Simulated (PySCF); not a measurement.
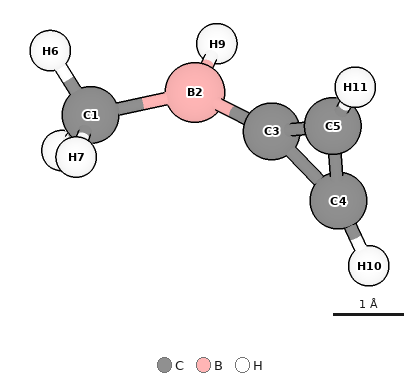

The structure as given in the input (ball-and-stick view, seen at a tilt; atoms are numbered from 1 in the order of the input). Bond lengths as drawn: B–C 1.50 to 1.55 Å, B–H 1.17 Å, C–C 1.35 to 1.41 Å and C–H 1.07 to 1.09 Å.

Run report: C$_{4}$H$_{6}$B (charge +1), excited-state calculation

System: C$_{4}$H$_{6}$B, charge +1, SMILES CBc1c[cH+]1.
Method: CIS/6-31G*, RHF (PySCF 2.14.0).

The geometry comes from this level: GFN2-xTB.

Log:
```
converged SCF energy = -179.329531997945
total energy: -179.32953200 hartree
Excitation energies (eV)
[7.01254275 7.45213612]

** Singlet excitation energies and oscillator strengths **
state   eV      nm      f
  1    7.0125    176.8   0.00002
  2    7.4521    166.4   0.00000
```

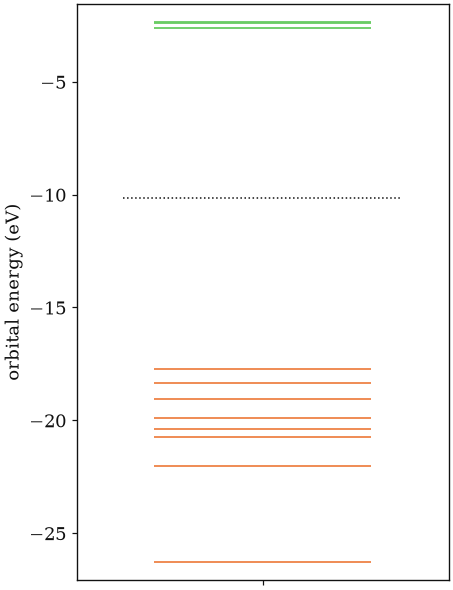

Orbital energies near the frontier (SCF reference); the dotted line parts filled from empty levels, and levels within 0.02 eV of each other stand side by side. Highest filled −17.74 eV, lowest empty −2.60 eV, 15.14 eV apart.

The run was set up as follows.

Input file (run.py):
```python
from pyscf import gto, scf, tdscf

system = gto.M(
    atom='geometry.xyz',
    verbose=3,
    charge=1,
    basis='6-31g*',
    max_memory=1860,
)

mf = scf.RHF(system)
mf.conv_tol = 1e-10
mf.kernel()
if not mf.converged:
    mf = mf.newton().run(mf.mo_coeff, mf.mo_occ)

etot = mf.e_tot
print(f'total energy: {etot:.8f} hartree')

td = tdscf.TDA(mf)
td.nstates = 2
td.kernel()
td.analyze()
roots = td.e * 27.211386
osc = td.oscillator_strength()
print('state   eV      nm      f')
for i, (w, f) in enumerate(zip(roots, osc), 1):
    print('%3d %9.4f %8.1f %9.5f' % (i, w, 1239.842 / w, f))
```

File geometry.xyz:
```
11
C4H6B
C     -0.908930     1.024790     1.232900
B     -0.652870     0.611290    -0.243930
C      0.363500    -0.418790    -0.623820
C      0.737940    -1.751670    -0.888270
C      1.670030    -0.788230    -1.002790
H     -0.852060     2.109060     1.334500
H     -0.258010     0.568540     1.970950
H     -1.942740     0.786880     1.491420
H     -1.258630     1.100670    -1.115150
H      0.435930    -2.774080    -0.940110
H      2.665840    -0.468460    -1.215700
```

Command:
```bash
OMP_NUM_THREADS=1 python run.py
```

Results in brief:

| quantity | value |
| --- | --- |
| outcome | converged |
| total energy | −179.329532 hartree |
| basis functions | 82 |
| HOMO of the SCF reference | −17.74 eV |
| LUMO of the SCF reference | −2.60 eV |
| lowest excitation | 7.01 eV |
| hardware | 1 thread of Intel Xeon @ 2.50GHz (Skylake/Cascade Lake), 256 GiB of memory available, shared host |
| wall time | 13 s |
| peak memory | 0.17 GiB |

Notes:

The record of the run, not the program, notes: dipole of an ion depends on the origin.
